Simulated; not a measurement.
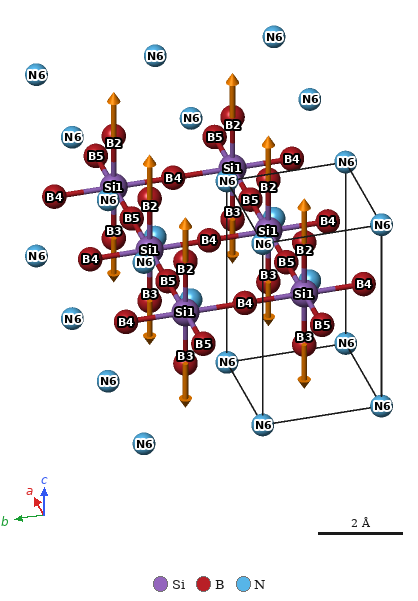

A relaxation of crystalline SiB4N (a generated structure, set up in P4/mmm) (coarse preliminary run). The starting structure is drawn; orange arrows show the displacements (the part carried along by the change of the cell is left out), 3 times their true length.

Style: ball-and-stick. Shown: the cell of the calculation, repeated 3 × 2 × 1 with one cell outlined, from a free direction.

Level of theory: DFT PBE, scalar-relativistic, plane waves, PAW.

The input:
```yaml
crystal:
  lattice:
    - [2.98208482, 0.0, 0.0]
    - [0.0, 2.98208482, 0.0]
    - [0.0, 0.0, 5.13010671]
  atoms:
    - { symbol: Si, position: [0.5, 0.5, 0.5] }
    - { symbol: B, position: [0.5, 0.5, 0.78163171] }
    - { symbol: B, position: [0.5, 0.5, 0.21836829] }
    - { symbol: B, position: [0.5, 0.0, 0.5] }
    - { symbol: B, position: [0.0, 0.5, 0.5] }
    - { symbol: "N", position: [0.0, 0.0, 0.0] }
basis:
  ecutwfc: 420
kpoints:
  mp_grid: { grid: [6, 6, 4] }
hamiltonian:
  xc: pbe
scf:
  occupations: { method: gaussian, width: 0.1 }
  lower_state_search: "off"
output:
  forces: true
  stress: true
  eigenvalues: true
relax:
  adjacent_minimum: "off"
  f_tol: 0.04
  max_steps: 70
  cell: { stress_tol: 0.4 }
```

Run as
```bash
dft run input.yaml --threads 1 --pin off --max-ram 2560MiB --backend cpu --events-out ev --progress --plain --runs-dir out
```

Q: Atoms of which element are displaced furthest, and by how much?

A: Boron: up to 0.42 Å, against 0.00 Å for nitrogen.

Q: Describe the change and its energy.

A: The energy falls by 20.618 eV per cell of the calculation in 11 accepted moves (13 points after the start). Largest force component: 23 eV/Å at the start, 0.0058 eV/Å at the end. Pressure: 174.51 GPa at the start and 0.05 GPa at the end. At 2 points the geometry stayed and the basis and grid were re-selected for the new cell (energy shift of 0.609 eV per cell of the calculation at most each time). The largest moves relative to the cell, 0.42 Å, are those of B2 and B3. B3 goes along −c. N and Si stay in place. Cell: a = b 2.982 → 3.872 Å (+29.9 %), c 5.130 → 5.500 Å (+7.2 %). Volume +80.8 %. Some distances before and after: Si1–Si1 2.982 → 3.872 Å, B2–B4 2.076 → 2.760 Å, B2–B3 2.241 → 1.567 Å, B4–B5 2.109 → 2.738 Å. New near contacts form, among them: B2–B3 (2.24 → 1.57 Å). The space group stays P4/mmm (No. 123). The run took 66 s on 1 thread of Intel(R) Xeon(R) Processor @ 2.50GHz (Skylake/Cascade Lake) (shared host), peak memory 0.38 GiB.
